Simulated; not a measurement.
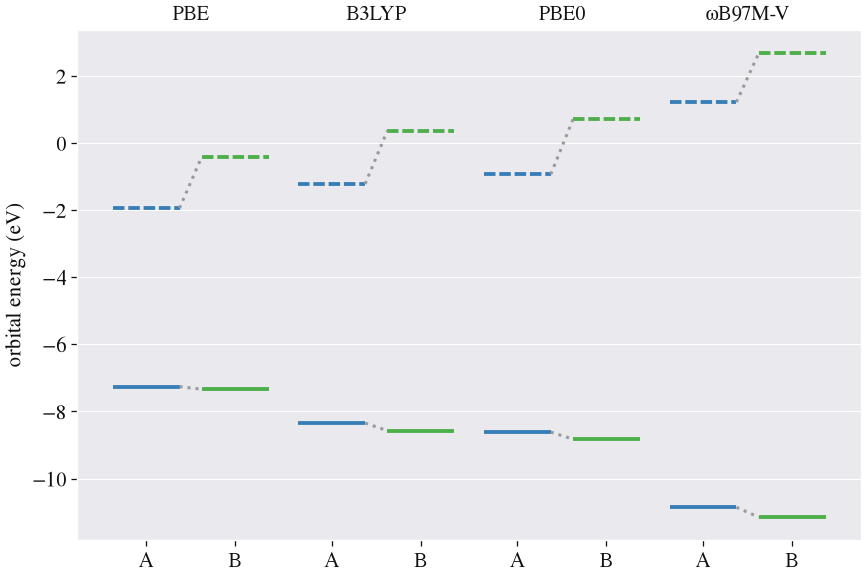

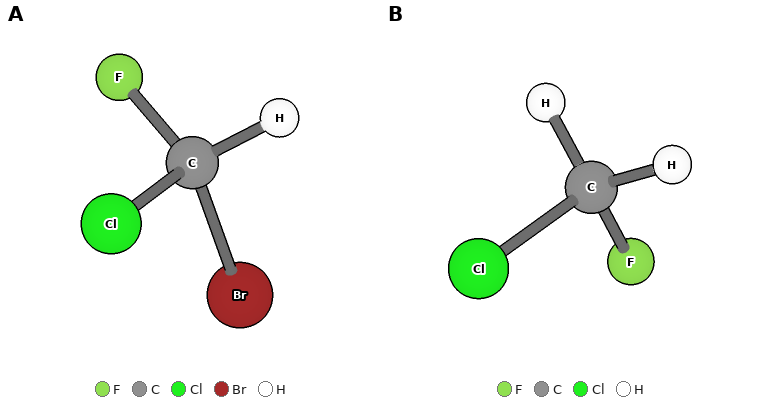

One change: A, CHBrClF (SMILES F[C@@H](Cl)Br), becomes B, CH₂ClF (SMILES FCCl). Br on C is replaced by H. HOMO (solid) and LUMO (dashed) computed in def2-TZVPP at PBE0-D4/def2-TZVP geometries, both minima by their frequencies, gas phase. Empty levels above zero depend strongly on the basis.

What does the change do to HOMO and LUMO?

Answer. PBE: the HOMO falls by 0.08 eV, the LUMO rises by 1.54 eV, and the separation goes from 5.32 to 6.93 eV. B3LYP: the HOMO falls by 0.23 eV, the LUMO rises by 1.59 eV, and the separation goes from 7.12 to 8.94 eV. PBE0: the HOMO falls by 0.21 eV, the LUMO rises by 1.64 eV, and the separation goes from 7.68 to 9.53 eV. ωB97M-V: the HOMO falls by 0.29 eV, the LUMO rises by 1.45 eV, and the separation goes from 12.07 to 13.82 eV.

Do the functionals agree on the effect?

Answer. They agree on the direction for both levels; the HOMO shift lies between −0.29 and −0.08 eV and the LUMO shift between 1.45 and 1.64 eV, while the separations themselves differ by up to 6.9 eV between functionals.
